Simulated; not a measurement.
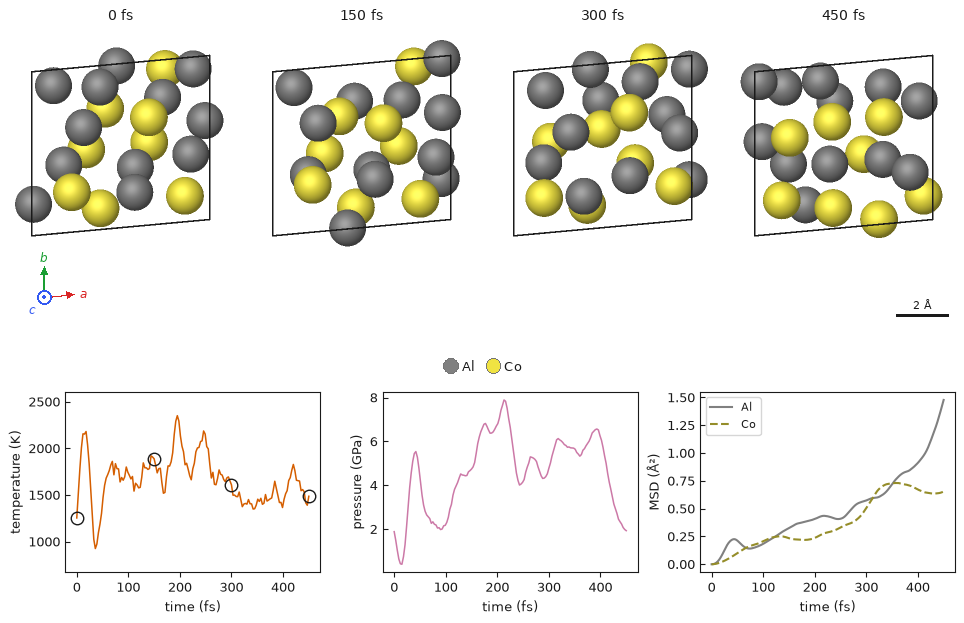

First-principles dynamics of an amorphous cell of composition Al3Co2 (20 atoms in the cell), 450 fs long. It starts from the last geometry of an earlier run, with fresh velocities. Frames and the history of the run. A spheres-only model of the simulation cell, seen along the c axis. Atoms that leave the cell re-enter on the other side.

Method: DFT PBE, scalar-relativistic, plane waves, PAW. Settings: plane-wave cutoff 420 eV; k-point mesh 1 × 1 × 1; Fermi-Dirac smearing 0.114 eV; volume 0.96 times that of the reference cell; set temperature 1320 K; time step 3 fs.

**Describe the run.**

Over the second half the temperature averages 1610 K (spread ±208 K). The potential energy in the second half lies on average 9.8 meV per atom above the first frame. The mean pressure there is 5.0 GPa. Root-mean-square distances from the starting positions over the second half, with the common drift of all atoms taken out: Al 0.86 Å, Co 0.75 Å. That is a large part of the typical shortest distance between atoms in the first frame, about 2.3 Å and still growing: the atoms leave their places as in a liquid.

Limits of the set-up: the k-point mesh may be coarse for a cell with partly filled bands; the periodic images lie only 6.3 Å apart, so the values are limited by the cell's size; an element that often carries a moment was run without spin polarisation.

Cost: 7 min on 2 threads of Intel(R) Xeon(R) Processor @ 2.50GHz (Skylake/Cascade Lake) (shared host), peak memory 0.49 GiB.
